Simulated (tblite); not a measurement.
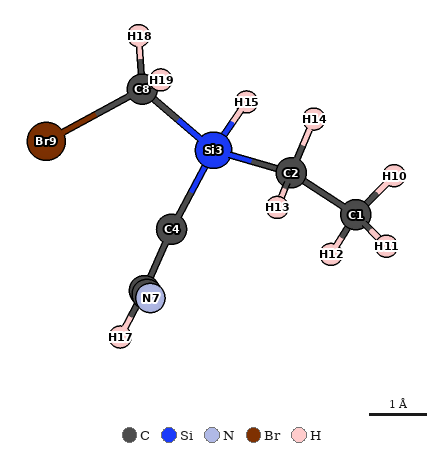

This is the input geometry for a relaxation of C$_{6}$H$_{10}$BrNSi. The picture is a ball-and-stick view, seen from a free direction.

Method: GFN2-xTB geometry optimisation, gas phase in tblite 0.8.0.

```xyz
19

C     2.2871   -0.8001    0.1829
C     1.3194    0.3373    0.5611
Si   -0.0077    0.5816   -0.6712
C    -1.0303   -0.8760   -1.0400
C    -1.6825   -1.5925   -0.1151
C    -1.5963   -1.1795    1.2524
N    -1.5081   -0.8634    2.3547
C    -1.0257    2.1071   -0.2724
Br   -2.8760    1.5532   -0.0340
H     3.0673   -0.4418   -0.4714
H     2.7492   -1.1527    1.1296
H     1.6985   -1.6239   -0.2887
H     0.9931    0.1119    1.5937
H     1.9041    1.2858    0.6369
H     0.6854    0.9077   -1.9491
H    -1.1389   -1.2455   -2.0541
H    -2.2768   -2.4588   -0.3590
H    -0.9361    2.8124   -1.1149
H    -0.6356    2.5462    0.6511
```

**Where does the relaxation end?**

The energy falls by 53.6 kJ/mol in 128 geometry steps. The atom that moves furthest after the best rigid fit is Br9 (1.53 Å). Largest moves by element: Br 1.53 Å, H 1.26 Å, C 0.22 Å, N 0.13 Å, Si 0.12 Å. Some distances before and after: Si3–C4 1.818 → 1.896 Å, C2–Si3 1.827 → 1.900 Å, Si3–C8 1.877 → 1.913 Å, C1–H12 1.117 → 1.088 Å. Bond angles that change, for instance: C2–Si3–H15 105.7° → 113.2°, Si3–C2–H13 116.3° → 109.9°, C4–Si3–C8 112.9° → 107.4°. Among other motions, groups turn about Si3–C8 by about 65°, C1–C2 by about 25°.

Step by step:

| step | E − E(0), kJ/mol |
| --- | --- |
| 0 | 0.00 |
| 1 | -16.95 |
| 2 | -22.29 |
| 3 | -27.53 |
| 4 | -32.35 |
| 5 | -34.34 |
| 6 | -35.12 |
| 7 | -36.56 |
| 8 | -37.14 |
| 9 | -38.04 |
| 10 | -38.46 |
| 16 | -40.40 |
| 22 | -41.76 |
| 29 | -42.60 |
| 35 | -43.33 |
| 41 | -44.12 |
| 47 | -44.61 |
| 53 | -45.27 |
| 60 | -46.58 |
| 66 | -47.99 |
| 72 | -50.15 |
| 78 | -51.46 |
| 85 | -52.08 |
| 91 | -52.72 |
| 97 | -53.27 |
| 103 | -53.35 |
| 109 | -53.43 |
| 116 | -53.55 |
| 122 | -53.57 |
| 128 | -53.58 |

Final geometry:

```xyz
19

C     2.3106   -0.8334    0.1524
C     1.4466    0.3758    0.4908
Si    0.0416    0.6338   -0.7627
C    -0.9922   -0.9404   -0.9837
C    -1.6289   -1.5755    0.0044
C    -1.5855   -1.1308    1.3398
N    -1.5523   -0.7662    2.4274
C    -1.1290    1.9982   -0.1087
Br   -2.5949    2.2279   -1.3759
H     2.7636   -0.7203   -0.8295
H     3.1069   -0.9552    0.8837
H     1.7131   -1.7423    0.1481
H     1.0319    0.2465    1.4921
H     2.0786    1.2644    0.5272
H     0.5185    1.0312   -2.0947
H    -1.0843   -1.3513   -1.9807
H    -2.2193   -2.4706   -0.1568
H    -0.6480    2.9685   -0.0254
H    -1.5869    1.7487    0.8448
```

The end point in the same view:

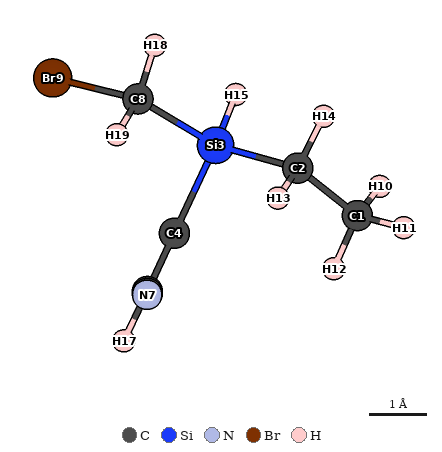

Cost: the GFN2-xTB geometry optimisation behind this (19 atoms in its input) took 2.3 s (wall time) on one thread of Arm Neoverse N1, with a peak memory of 0.18 GiB. The host was shared with other jobs.
